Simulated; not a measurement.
**What do other settings change for CdTe(111) slab, H on both faces (54 atoms)?**

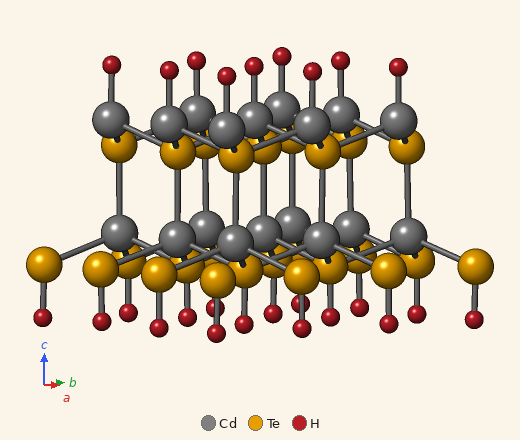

The cell (cadmium grey, tellurium orange, hydrogen red). Some periodic images of atoms are drawn too.

The cell holds 54 atoms: 18 Cd, 18 Te and 18 H. Its edges and angles: a = 13.748 Å, b = 13.748 Å, c = 20.037 Å, α = 90.0°, β = 90.0°, γ = 120.0°. It derives from CdTe (zinc-blende). Zinc-blende CdTe (a = 6.481 Å), (111) slab of 4 atomic planes, 3 x 3 surface cells, H on the broken bonds of both faces, 12 Å of vacuum; displaced by a Gaussian of 0.02 Å. Regions: slab, 36 atoms (18 Cd and 18 Te); hydrogen, 18 atoms (18 H). Vacuum lies along c.

Geometry: as built.

Reference run: Kohn-Sham DFT, PBE, PAW (set soft_2, large core), plane waves, cutoff 420 eV, Γ point, fermi-dirac smearing of 0.05 eV.

* r.m.s. force component: 0.4183 eV/Å
* gap (highest filled to lowest empty level): 0.7914 eV
* SCF cycles: 11
* time: 37 s on 4 threads of AMD EPYC 9R45, shared host

**Question.** The same geometry is run again with each of these changes. How far do the results move, and how long does each run take?
- cutoff 500 eV
- functional r2SCAN (small core, 500 eV)
- functional LDA (small core)
- functional RPBE
- isolated slab (cell lengthened by the program)
- cutoff 250 eV

Each row is set against the plane-wave reference (Kohn-Sham DFT, PBE, PAW (set soft_2, large core), plane waves; r.m.s. force component 0.418 eV/Å). Energies are set beside the reference only for runs with its functional, potentials and electron count. Times are for 4 threads of AMD EPYC 9R45, shared host. The reference's time includes ELF and grids, which some other runs skip.

```tsv
run	Δ force, r.m.s. (meV/Å)	share of r.m.s. force (%)	Δ energy (meV/atom)	Δ gap (eV)	cycles	time	host memory (GiB)
reference	-	-	-	-	11	37 s	3.3
cutoff 500 eV	1.48	0.354	-1.68	1.0e-4	11	55 s	4.1
functional r2SCAN (small core, 500 eV)	97.4	23.3	-	0.25	9	2.2 min	6.8
functional LDA (small core)	110	26.2	-	-0.0959	10	41 s	3.6
functional RPBE	48.1	11.5	-	0.0647	12	37 s	3.2
isolated slab (cell lengthened by the program)	23.3	5.57	9.82	-0.0706	15	1.8 min	6.1
cutoff 250 eV	62.2	14.9	651	2.0e-4	11	22 s	1.7
```

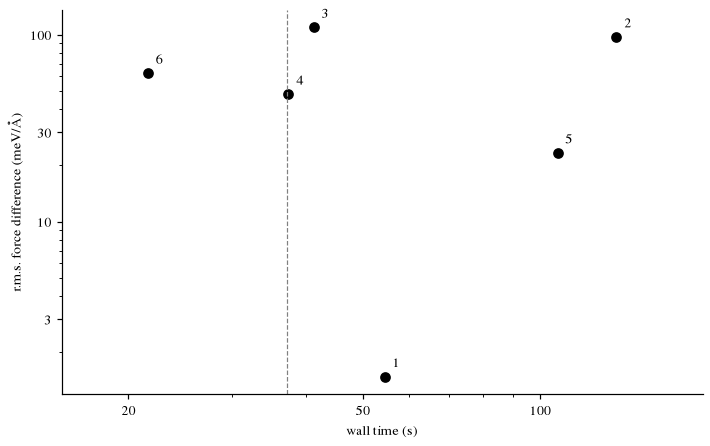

Force difference from the reference against wall time; the dashed line marks the reference's time. Points: 1 cutoff 500 eV; 2 functional r2SCAN (small core, 500 eV); 3 functional LDA (small core); 4 functional RPBE; 5 isolated slab (cell lengthened by the program); 6 cutoff 250 eV.

The change to functional RPBE moves the forces by 48 meV/Å r.m.s. (11 %). Left aside, for changing more than the model or being in doubt: functional r2SCAN (small core, 500 eV) (97 meV/Å) and functional LDA (small core) (110 meV/Å). Among numerical settings the force difference runs from 1.5 meV/Å (cutoff 500 eV) to 62 meV/Å (cutoff 250 eV). The slab bears a dipole and has periodic images along its normal, so a spurious field crosses the vacuum.

[Logs are printed without paths, hosts, clocks, repeated set-up lines and the standing remarks that a program may print on its own settings, such as how far it seeks lower states.]

[Hosts, paths, dates, database ids (printed as entryN), source tags and the programs' standing remarks are cut or masked in the printed files.]
